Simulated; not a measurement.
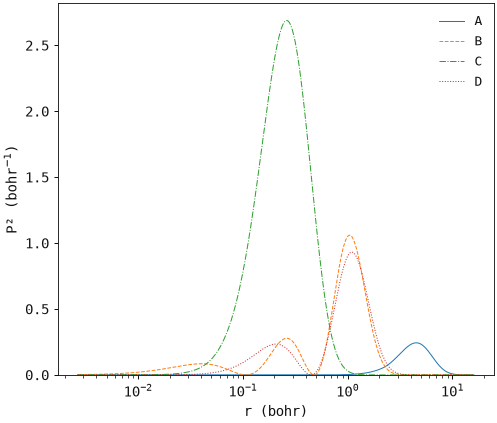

The K³⁺ ion in the configuration [Ne] 3s2 3p3.75 4f0.25 (3p: 3 up, 0.75 down, 4f: 0.25 up, 0 down). The calculation used the in-house radial solver at this level: scalar-relativistic Kohn-Sham, r2SCAN, spin-polarised, spherical densities, finite nucleus.

```
Z 19
configuration [Ne] 3s2 3p3.75 4f0.25 4s0 3d0
relativity scalar-relativistic
functional r2scan,r2scan
spin polarised
nucleus finite rms 3.4349 fm
c 137.035999084
```

Launched within a batch that task.json describes:
```bash
python run_ks.py task.json out
```

The plot shows the radial probability densities P² of 3s up, 2p up, 3p up and 4f up.

Which curve belongs to which orbital?

Answer. A is 4f up; B is 3s up; C is 2p up; D is 3p up. 2p up: outer maximum at 0.262 bohr, ⟨r⟩ = 0.349 bohr, 0 nodes, eigenvalue −330.5 eV; 3s up: outer maximum at 1.05 bohr, ⟨r⟩ = 1.19 bohr, 2 nodes, eigenvalue −78.2 eV; 3p up: outer maximum at 1.10 bohr, ⟨r⟩ = 1.27 bohr, 1 node, eigenvalue −59.6 eV; 4f up: outer maximum at 4.53 bohr, ⟨r⟩ = 5.02 bohr, 0 nodes, eigenvalue −9.87 eV.

Timing: the run behind this took 0.19 s (wall time) on one thread (processor not recorded).
